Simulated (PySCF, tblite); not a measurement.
# H3NO: bond homolysis, EPR parameters

What do calculations give for the bond homolysis, EPR parameters of H3NO (`NO`)?

Computed with tblite 0.8.0 and PySCF 2.14.0 and routines of our own; the level stands in each step. Atoms count from 0.

## 1. The system as given

5 atoms, charge 0, multiplicity 1; geometry from: start built from the parent or by distance geometry.

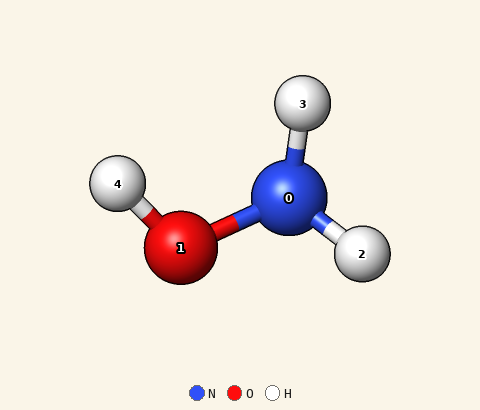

The starting geometry (nitrogen blue, oxygen red, hydrogen white).

## 2. Optimising the geometry with GFN2-xTB

Job settings and geometry (Å):

```
{"job": {"kind": "relax", "xc": "GFN2-xTB", "basis": "xTB"}, "charge": 0, "multiplicity": 1}
N     -0.441300    -0.007400     0.286200
O      0.739700    -0.524200     0.045000
H     -1.155300    -0.604300    -0.182400
H     -0.548500     0.984100    -0.077600
H      1.422700     0.157400    -0.105600
```

Started as:

```
> OMP_NUM_THREADS=1 python redox_run.py task.json out
```

This one command runs all jobs of the session in turn.

The program printed:

```text
step      E/eV     max force
  0    -229.10414    6.394
  1    -229.43760    1.916
  2    -229.48518    0.554
  3    -229.49445    0.344
  4    -229.50140    0.371
  5    -229.51349    0.438
  6    -229.52002    0.314
  7    -229.52856    0.421
  8    -229.54273    0.744
  9    -229.56359    0.972
 10    -229.59835    0.972
 11    -229.61536    0.634
 12    -229.63022    0.522
 13    -229.62367    1.335
 14    -229.65026    0.545
 15    -229.66319    0.377
 16    -229.68531    1.228
 17    -229.69894    0.213
 18    -229.70665    0.155
 19    -229.70995    0.632
 20    -229.71328    0.241
 21    -229.71517    0.154
 22    -229.71856    0.130
 23    -229.71933    0.138
 24    -229.72059    0.130
 25    -229.72209    0.111
 26    -229.72315    0.055
 27    -229.72337    0.041
 28    -229.72338    0.039
 29    -229.72341    0.020
 30    -229.72342    0.009
```

Step by step: (the energy doesn't fall at every step)

| step | energy from step 0 (eV) | largest force (eV/Å) |
| --- | --- | --- |
| 0 | 0.0000 | 6.3938 |
| 1 | -0.3335 | 1.9163 |
| 2 | -0.3810 | 0.5536 |
| 3 | -0.3903 | 0.3441 |
| 4 | -0.3973 | 0.3706 |
| 5 | -0.4093 | 0.4376 |
| 6 | -0.4159 | 0.3144 |
| 7 | -0.4244 | 0.4207 |
| 8 | -0.4386 | 0.7438 |
| 9 | -0.4595 | 0.9723 |
| 10 | -0.4942 | 0.9716 |
| 11 | -0.5112 | 0.6342 |
| 12 | -0.5261 | 0.5220 |
| 13 | -0.5195 | 1.3347 |
| 14 | -0.5461 | 0.5448 |
| 15 | -0.5590 | 0.3768 |
| 16 | -0.5812 | 1.2278 |
| 17 | -0.5948 | 0.2130 |
| 18 | -0.6025 | 0.1548 |
| 19 | -0.6058 | 0.6321 |
| 20 | -0.6091 | 0.2411 |
| 21 | -0.6110 | 0.1537 |
| 22 | -0.6144 | 0.1301 |
| 23 | -0.6152 | 0.1379 |
| 24 | -0.6164 | 0.1298 |
| 25 | -0.6180 | 0.1114 |
| 26 | -0.6190 | 0.0547 |
| 27 | -0.6192 | 0.0410 |
| 28 | -0.6192 | 0.0394 |
| 29 | -0.6193 | 0.0196 |
| 30 | -0.6193 | 0.0090 |

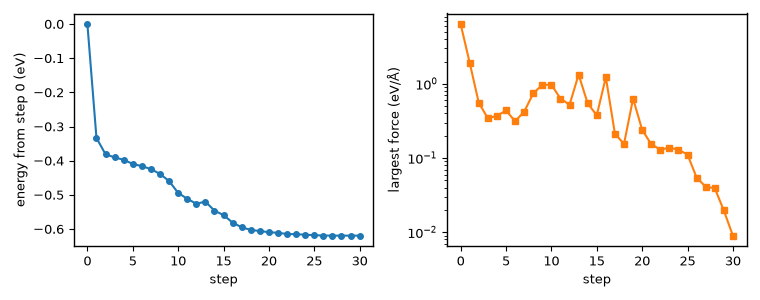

Energy and force, step by step.

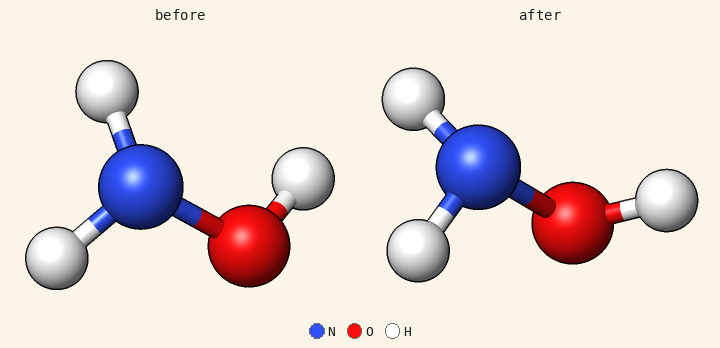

Before and after, at one scale.

Close pairs (by a distance rule), those that changed most:

```
 bond  before (Å)  after (Å)  change (Å)
N0–O1       1.311      1.432      +0.120
N0–H3       1.062      1.020      -0.042
N0–H2       1.042      1.020      -0.022
O1–H4       0.977      0.967      -0.010
```

The final coordinates are the input of the step that follows.

## 3. Infrared spectrum with GFN2-xTB

Job settings and geometry (Å):

```
{"job": {"kind": "ir", "xc": "GFN2-xTB", "basis": "xTB"}, "charge": 0, "multiplicity": 1}
N     -0.419256     0.150564     0.244089
O      0.799454    -0.255569    -0.387822
H     -1.060642    -0.634696     0.135037
H     -0.779405     0.918297    -0.322045
H      1.477093    -0.172890     0.296371
```

The program printed:

```text
mode    cm-1     km/mol
  1     248.9    229.38
  2    1039.3     37.32
  3    1117.3    158.52
  4    1216.8      0.01
  5    1286.9     38.15
  6    1527.6     27.03
  7    3312.0      5.04
  8    3345.2      4.51
  9    3506.2     22.26
ZPE 99.291  H(298)-E 110.716  G(298)-E 39.763 kJ/mol  S 237.98 J/(mol K)
```

The strongest bands and the atoms that carry them (share of the mass-weighted mode):

| cm⁻¹ | km/mol | atoms |
| --- | --- | --- |
| 249 | 229.4 | H4 65 %, H2 15 %, H3 15 % |
| 1039 | 37.3 | N0 51 %, O1 28 % |
| 1117 | 158.5 | H2 28 %, H3 28 %, O1 23 %, H4 12 % |
| 1287 | 38.1 | H4 73 % |
| 1528 | 27.0 | H2 46 %, H3 46 % |
| 3312 | 5.0 | H2 50 %, H3 46 % |
| 3345 | 4.5 | H3 48 %, H2 44 % |
| 3506 | 22.3 | H4 94 % |

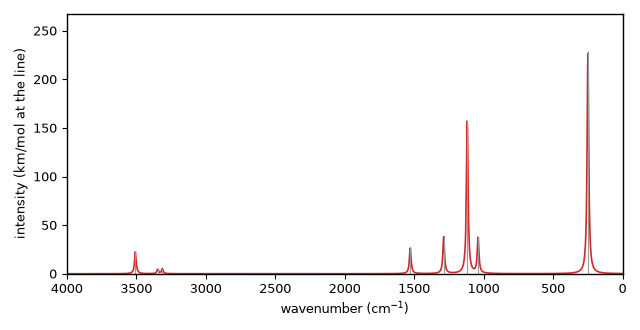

The infrared spectrum from these modes, unscaled. Lines are broadened to a width of 14 cm⁻¹ (Lorentzian).

## 4. Geometry optimisation at PBE0-D3(BJ)/def2-SVPD

Job settings and geometry (Å):

```
{"job": {"xc": "PBE0", "basis": "def2-SVPD", "d3": "d3bj", "grid": 1, "kind": "geom"}, "charge": 0, "multiplicity": 1}
N     -0.419256     0.150564     0.244089
O      0.799454    -0.255569    -0.387822
H     -1.060642    -0.634696     0.135037
H     -0.779405     0.918297    -0.322045
H      1.477093    -0.172890     0.296371
```

The program printed:

```text
step   0  E = -131.48724397  max force = 0.012244
step   1  E = -131.48752545  max force = 0.004198
step   2  E = -131.48768857  max force = 0.001400
step   3  E = -131.48769269  max force = 0.000387
optimisation converged
```

Wall time 4.6 s (1 thread of Arm Neoverse N1, shared host).

Step by step:

```
step  energy from step 0 (eV)  largest force component (eV/Å)
   0                   0.0000                          0.6296
   1                  -0.0077                          0.2159
   2                  -0.0121                          0.0720
   3                  -0.0122                          0.0199
```

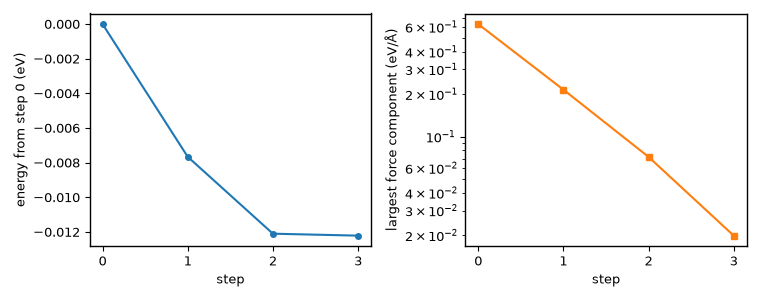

Energy and force, step by step.

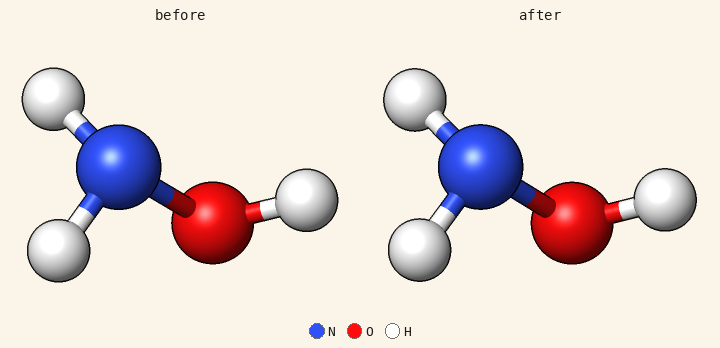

Before and after, at one scale.

Close pairs (by a distance rule), those that changed most:

```csv
bond,before (Å),after (Å),change (Å)
N0–O1,1.432,1.413,-0.019
O1–H4,0.967,0.961,-0.005
N0–H2,1.020,1.019,-0.001
N0–H3,1.020,1.019,-0.000
```

The end geometry stands in the next job.

```
                         at the end point                  value
  point group (found at 0.08 Å tolerance)                     Cs
rotational constants (GHz, main isotopes)  194.9, 26.257, 26.142
                        dipole moment (D)                   0.59
```

## 5. Single point (H3NO): wB97X-D3(BJ)/def2-TZVP

Geometry: PBE0-D3(BJ)/def2-SVPD.

Job settings and geometry (Å):

```
{"job": {"kind": "sp", "xc": "wB97X", "basis": "def2-TZVP", "d3": "d3bj", "grid": 2}, "charge": 0, "multiplicity": 1}
N     -0.405791     0.150994     0.248417
O      0.788025    -0.258450    -0.386489
H     -1.052452    -0.627505     0.129060
H     -0.767645     0.911498    -0.325546
H      1.455107    -0.170830     0.300188
```

The program printed:

```text
coarse grid: 4008 points
cycle   1  E = -131.7594587554  dE =  5.060e-02  |g| = 5.023e-01  |ddm| = 1.465e+00
cycle   2  E = -131.7699061386  dE = -1.045e-02  |g| = 4.889e-01  |ddm| = 4.943e-01
cycle   3  E = -131.8071244367  dE = -3.722e-02  |g| = 5.659e-02  |ddm| = 2.188e-01
cycle   4  E = -131.8076555004  dE = -5.311e-04  |g| = 1.345e-02  |ddm| = 3.217e-02
cycle   5  E = -131.8076978438  dE = -4.234e-05  |g| = 6.259e-03  |ddm| = 1.584e-02
cycle   6  E = -131.8077080971  dE = -1.025e-05  |g| = 9.613e-04  |ddm| = 7.011e-03
cycle   7  E = -131.8077087821  dE = -6.850e-07  |g| = 2.627e-04  |ddm| = 3.209e-03
final grid: 38320 points
cycle   8  E = -131.8048155767  dE = -1.861e-05  |g| = 3.330e-03  |ddm| = 8.889e-03
cycle   9  E = -131.8048155133  dE =  6.344e-08  |g| = 3.595e-03  |ddm| = 2.854e-03
cycle  10  E = -131.8048175953  dE = -2.082e-06  |g| = 2.359e-04  |ddm| = 1.461e-03
cycle  11  E = -131.8048176226  dE = -2.726e-08  |g| = 1.226e-04  |ddm| = 4.044e-04
cycle  12  E = -131.8048176274  dE = -4.790e-09  |g| = 4.162e-05  |ddm| = 1.534e-04
converged SCF energy = -131.8048176274
```

Run time: 2.4 s. Hardware: 1 thread of Arm Neoverse N1, shared host.

The fields below are evaluated on a grid from the run's orbitals.

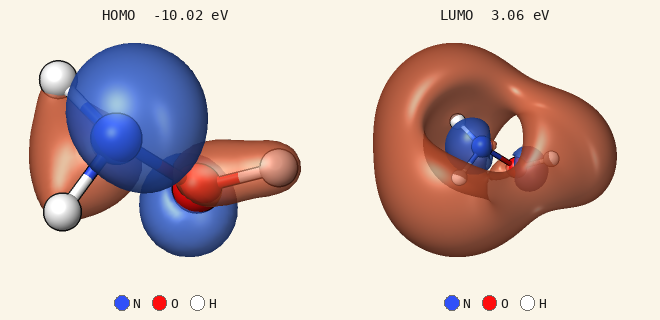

Frontier orbitals at wB97X/def2-TZVP; each surface holds 70 % of the orbital's density, blue and red mark the sign.

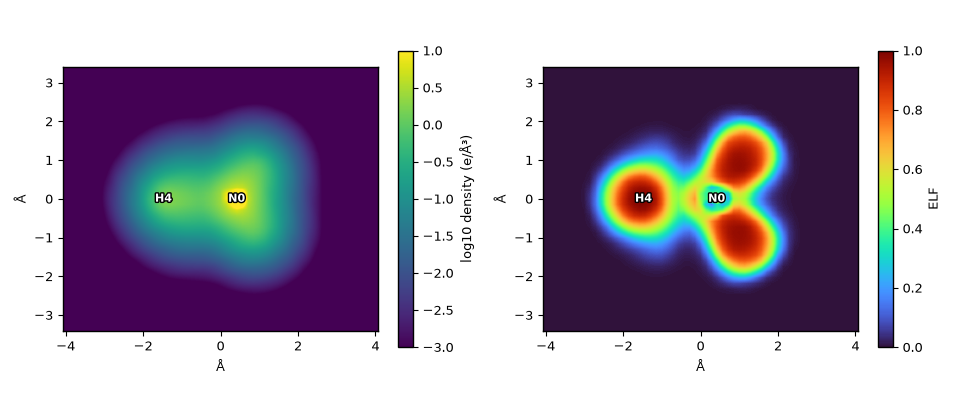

Density (left) and ELF (right) in a plane through or near 2 of the atoms.

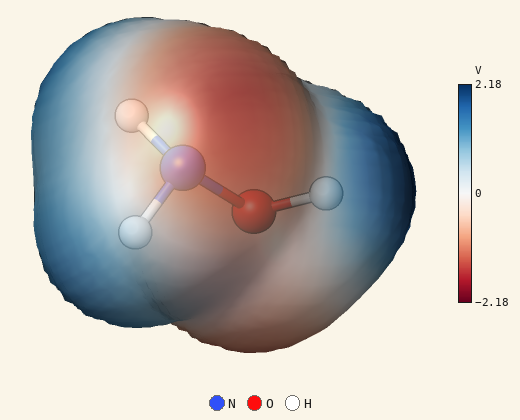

The potential that a unit positive charge feels on the 0.002 e/bohr³ surface, from -1.43 V near O1 to 2.18 V near H4.

## 6. Relaxing the molecule with GFN2-xTB

This step treats H₂NO radical, labelled `N[O]` (the label fixes atoms and charge, not where charge and spin sit).

Job settings and geometry (Å):

```
{"job": {"kind": "relax", "xc": "GFN2-xTB", "basis": "xTB"}, "charge": 0, "multiplicity": 2}
N     -0.389500     0.144900     0.243100
O      0.777300    -0.249800    -0.409500
H     -1.035000    -0.635100     0.132300
H     -0.770100     0.926100    -0.346100
```

The program printed:

```text
step      E/eV     max force
  0    -213.85311    4.459
  1    -214.15514    1.900
  2    -214.23643    1.248
  3    -214.32825    0.556
  4    -214.35638    0.250
  5    -214.35849    0.160
  6    -214.35962    0.139
  7    -214.36019    0.041
  8    -214.36023    0.009
```

Relaxation path:

```
step  energy from step 0 (eV)  largest force (eV/Å)
   0                   0.0000                4.4586
   1                  -0.3020                1.8999
   2                  -0.3833                1.2484
   3                  -0.4751                0.5560
   4                  -0.5033                0.2503
   5                  -0.5054                0.1596
   6                  -0.5065                0.1392
   7                  -0.5071                0.0411
   8                  -0.5071                0.0090
```

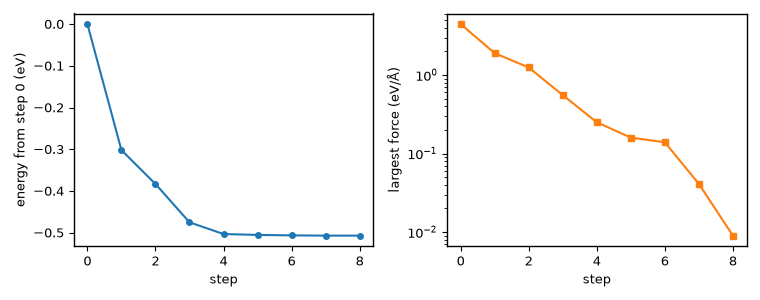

Energy and largest force along the relaxation.

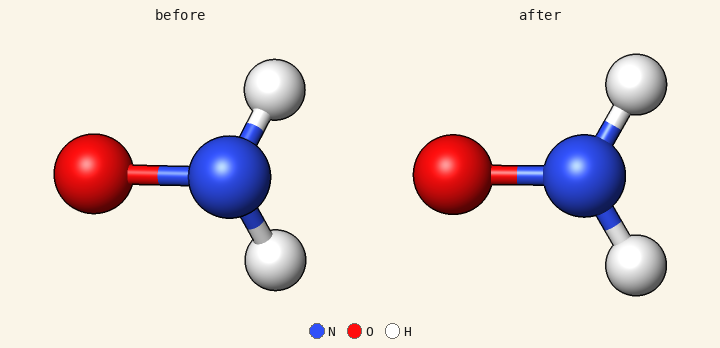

The geometry before (left) and after (right).

Close pairs (by a distance rule), those that changed most:

| bond | before (Å) | after (Å) | change (Å) |
| --- | --- | --- | --- |
| N0–O1 | 1.394 | 1.277 | -0.117 |
| N0–H3 | 1.050 | 1.017 | -0.033 |
| N0–H2 | 1.019 | 1.017 | -0.002 |

The final coordinates are the input of the step that follows.

## 7. Vibrational analysis with GFN2-xTB

Job settings and geometry (Å):

```
{"job": {"kind": "ir", "xc": "GFN2-xTB", "basis": "xTB"}, "charge": 0, "multiplicity": 2}
N     -0.398636     0.084569     0.005136
O      0.792384    -0.227732    -0.334690
H     -1.051402    -0.663255     0.225948
H     -0.759741     0.992501    -0.276660
```

The program printed:

```text
mode    cm-1     km/mol
  1     394.6    190.84
  2    1172.7      0.72
  3    1398.0     22.23
  4    1444.6      6.69
  5    3262.4      1.90
  6    3297.2      0.65
ZPE 65.613  H(298)-E 76.439  G(298)-E 6.201 kJ/mol  S 235.58 J/(mol K)
```

Which atoms move in the most intense modes:

```csv
cm⁻¹,km/mol,atoms
395,190.8,"H2 39 %, H3 39 %, N0 21 %"
1173,0.7,"H2 40 %, H3 40 %, N0 15 %"
1398,22.2,"O1 50 %, N0 44 %"
1445,6.7,"H3 45 %, H2 45 %, N0 10 %"
3262,1.9,"H3 49 %, H2 49 %"
3297,0.7,"H2 45 %, H3 45 %"
```

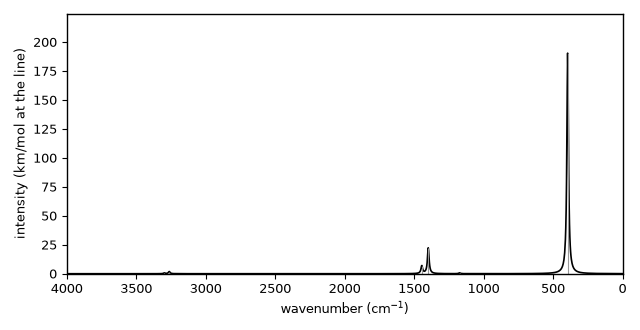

The infrared spectrum from these modes, unscaled. Lines are broadened to a width of 14 cm⁻¹ (Lorentzian).

## 8. Optimising the geometry at PBE0-D3(BJ)/def2-SVPD

This step treats H₂NO radical, labelled `N[O]` (the label fixes atoms and charge, not where charge and spin sit).

Job settings and geometry (Å):

```
{"job": {"xc": "PBE0", "basis": "def2-SVPD", "d3": "d3bj", "grid": 1, "kind": "geom"}, "charge": 0, "multiplicity": 2}
N     -0.398636     0.084569     0.005136
O      0.792384    -0.227732    -0.334690
H     -1.051402    -0.663255     0.225948
H     -0.759741     0.992501    -0.276660
```

The program printed:

```text
step   0  E = -130.86452785  max force = 0.018189
step   1  E = -130.86217176  max force = 0.022389
step   2  E = -130.86486087  max force = 0.006306
step   3  E = -130.86492171  max force = 0.001736
step   4  E = -130.86492648  max force = 0.000347
optimisation converged
```

It took 6.6 s on 1 thread of Arm Neoverse N1, shared host.

Step by step: (the energy doesn't fall at every step)

```csv
step,energy from step 0 (eV),largest force component (eV/Å)
0,0.0000,0.9353
1,0.0641,1.1513
2,-0.0091,0.3243
3,-0.0107,0.0893
4,-0.0108,0.0178
```

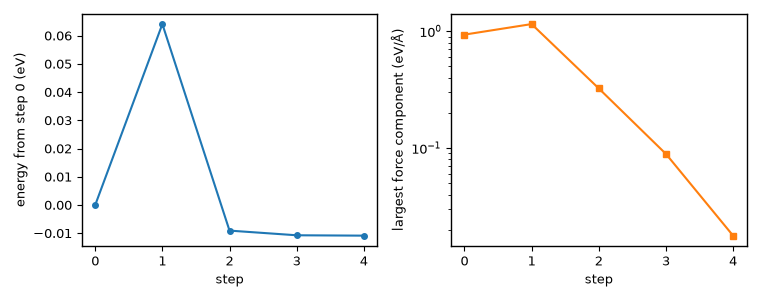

Energy and force, step by step.

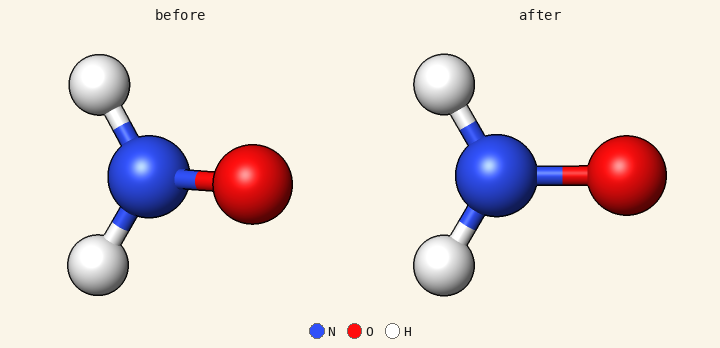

Before and after, at one scale.

Close pairs (by a distance rule), those that changed most:

```
 bond  before (Å)  after (Å)  change (Å)
N0–O1       1.277      1.261      -0.017
N0–H2       1.017      1.019      +0.003
N0–H3       1.017      1.019      +0.002
```

The final coordinates are the input of the step that follows.

```csv
at the end point,value
"rotational constants (GHz, main isotopes)","321.7, 34.835, 31.463"
dipole moment (D),3.09
⟨S²⟩,0.755
```

## 9. Single point (H2NO radical, N[O]): wB97X-D3(BJ)/def2-TZVP

Geometry: PBE0-D3(BJ)/def2-SVPD.

Job settings and geometry (Å):

```
{"job": {"kind": "sp", "xc": "wB97X", "basis": "def2-TZVP", "d3": "d3bj", "grid": 2}, "charge": 0, "multiplicity": 2}
N     -0.398519     0.038294    -0.149969
O      0.768451    -0.033684     0.321376
H     -1.045615    -0.739414    -0.024933
H     -0.741836     0.921070    -0.526499
```

The program printed:

```text
coarse grid: 3392 points
cycle   1  E = -131.0546321952  dE =  2.246e-01  |g| = 5.332e-01  |ddm| = 1.039e+00
cycle   2  E = -130.9957575366  dE =  5.887e-02  |g| = 7.322e-01  |ddm| = 6.446e-01
cycle   3  E = -131.1738365892  dE = -1.781e-01  |g| = 3.999e-02  |ddm| = 3.353e-01
cycle   4  E = -131.1751312105  dE = -1.295e-03  |g| = 2.019e-02  |ddm| = 3.822e-02
cycle   5  E = -131.1756167287  dE = -4.855e-04  |g| = 9.344e-03  |ddm| = 2.308e-02
cycle   6  E = -131.1757707049  dE = -1.540e-04  |g| = 4.690e-03  |ddm| = 1.620e-02
cycle   7  E = -131.1758040416  dE = -3.334e-05  |g| = 1.127e-03  |ddm| = 8.793e-03
cycle   8  E = -131.1758057272  dE = -1.686e-06  |g| = 2.277e-04  |ddm| = 2.066e-03
final grid: 32944 points
cycle   9  E = -131.1741085108  dE = -1.444e-05  |g| = 3.034e-03  |ddm| = 6.000e-03
cycle  10  E = -131.1741071499  dE =  1.361e-06  |g| = 3.749e-03  |ddm| = 2.662e-03
cycle  11  E = -131.1741115986  dE = -4.449e-06  |g| = 1.230e-04  |ddm| = 1.518e-03
cycle  12  E = -131.1741116194  dE = -2.089e-08  |g| = 5.569e-05  |ddm| = 1.888e-04
cycle  13  E = -131.1741116228  dE = -3.313e-09  |g| = 1.352e-05  |ddm| = 8.160e-05
converged SCF energy = -131.1741116228
```

It took 2 s on 1 thread of Arm Neoverse N1, shared host.

## 10. Relaxing the molecule at PBE0-D3(BJ)/def2-SVPD

This step treats NH2 radical, labelled `[NH2]` (the label fixes atoms and charge, not where charge and spin sit).

Job settings and geometry (Å):

```
{"job": {"xc": "PBE0", "basis": "def2-SVPD", "d3": "d3bj", "grid": 1, "kind": "geom"}, "charge": 0, "multiplicity": 2}
N     -0.413913     0.140262     0.228482
H     -1.053848    -0.639015     0.120899
H     -0.735165     0.928665    -0.322557
```

The program printed:

```text
step   0  E = -55.77291444  max force = 0.019867
step   1  E = -55.77401998  max force = 0.005375
step   2  E = -55.77410600  max force = 0.000246
step   3  E = -55.77410636  max force = 0.000043
optimisation converged
```

Run time: 1.6 s. Hardware: 1 thread of Arm Neoverse N1, shared host.

Along the way:

```csv
step,energy from step 0 (eV),largest force component (eV/Å)
0,0.0000,1.0216
1,-0.0301,0.2764
2,-0.0324,0.0126
3,-0.0324,0.0022
```

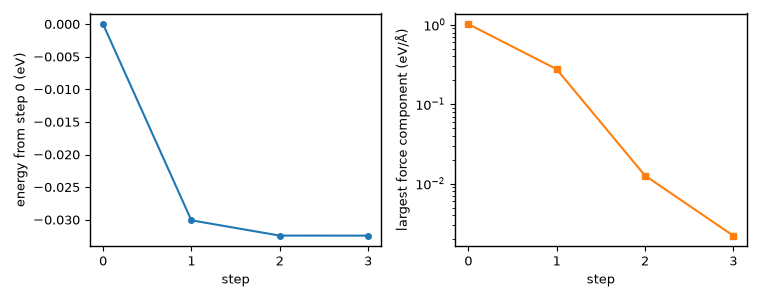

Energy and force, step by step.

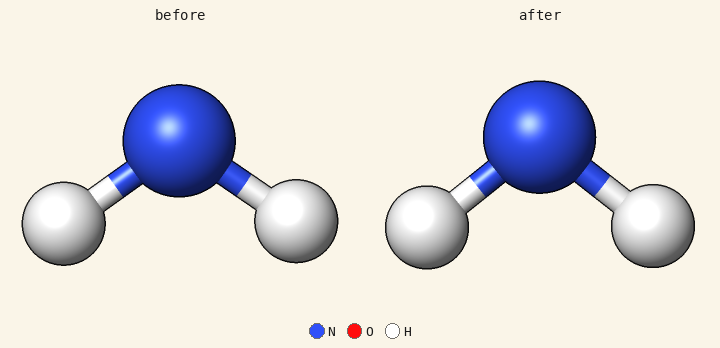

Before and after, at one scale.

Distances of close pairs at the start and the end, largest changes first:

```csv
bond,before (Å),after (Å),change (Å)
N0–H1,1.014,1.029,+0.015
N0–H2,1.014,1.029,+0.015
```

Where it ended (Å):

```
N    -0.3841    0.1396    0.2460
H    -1.0689   -0.6142    0.0962
H    -0.7530    0.9090   -0.3299
```

| at the end point | value |
| --- | --- |
| point group (found at 0.08 Å tolerance) | C2v |
| rotational constants (GHz, main isotopes) | 700.8, 385.5, 248.7 |
| dipole moment (D) | 1.80 |
| ⟨S²⟩ | 0.754 |

(Continued in part 2 of 3.)
